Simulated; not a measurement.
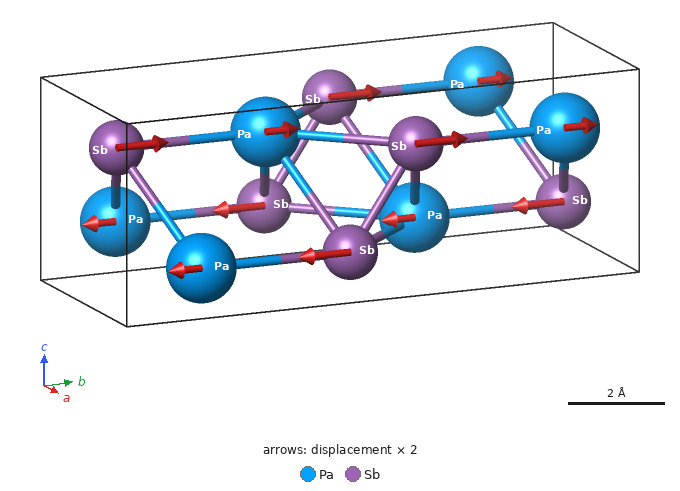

A relaxation of a crystal of PaSb (built on the CrB type) (coarse preliminary run). The starting structure is drawn; red arrows show the displacements (the part carried along by the change of the cell is left out), magnified 2 times.

Style: ball-and-stick. Shown: the conventional cell (2 times the calculation's cell), slightly off an axis. Lengths and directions refer to the drawn axes.

Computed with DFT PBEsol, scalar-relativistic, plane waves, PAW.

Input
```yaml
crystal:
  lattice:
    - [2.222943377, -5.8742073658, 0.0]
    - [2.222943377, 5.8742073658, 0.0]
    - [0.0, 0.0, 4.3808002377]
  atoms:
    - { symbol: Pa, position: [0.85475, 0.14525, 0.25], spin: 0.69 }
    - { symbol: Pa, position: [0.14525, 0.85475, 0.75], spin: 0.69 }
    - { symbol: Sb, position: [0.564, 0.436, 0.25] }
    - { symbol: Sb, position: [0.436, 0.564, 0.75] }
basis:
  ecutwfc: 420
  ecutrho_ratio: 4
kpoints:
  mp_grid: { grid: [4, 4, 4] }
hamiltonian:
  xc: pbesol
scf:
  occupations: { method: gaussian, width: 0.05 }
  lower_state_search: "off"
output:
  forces: true
  stress: true
  eigenvalues: true
  populations: true
magnetization:
  spin_polarized: true
relax:
  f_tol: 0.04
  max_steps: 40
  cell: { stress_tol: 0.4, fix: [volume] }
checkpoint:
  read: start.run
  write: ck
  compress: false
  write_wavefunctions: false
  write_every: 100000
```

> Atoms of which element are displaced furthest, and by how much?

Antimony: up to 0.60 Å, against 0.39 Å for protactinium.

> Describe the change and its energy.

The largest moves relative to the cell, 0.60 Å, are those of Sb3 and Sb4. Sb3 goes along −b. Largest moves by element: Sb 0.60 Å, Pa 0.39 Å. The drawn cell changes at constant volume: a 4.446 → 4.009 Å (−9.8 %), b 11.748 → 11.638 Å (−0.9 %), c 4.381 → 4.904 Å (+11.9 %). Some distances before and after: Sb3–Sb4 2.657 → 3.642 Å, Pa1–Pa2 4.055 → 3.578 Å, Pa1–Sb3 3.416 → 3.170 Å, Pa1–Sb4 3.264 → 3.167 Å. Bonds break: Sb3–Sb4 (2.66 → 3.64 Å). The space group stays Cmcm (No. 63). The energy falls by 518 meV per atom in 7 accepted moves (8 points after the start). Largest force component: 3.8 eV/Å at the start, 0.027 eV/Å at the end. The pressure goes from −4.41 to −4.94 GPa. The SCF was repeated once at an unchanged geometry on a basis and grid sized afresh for the cell, which shifted the energy by 0.5 meV per atom at most. The run took of the order of 2.8 core-minutes on a shared host.
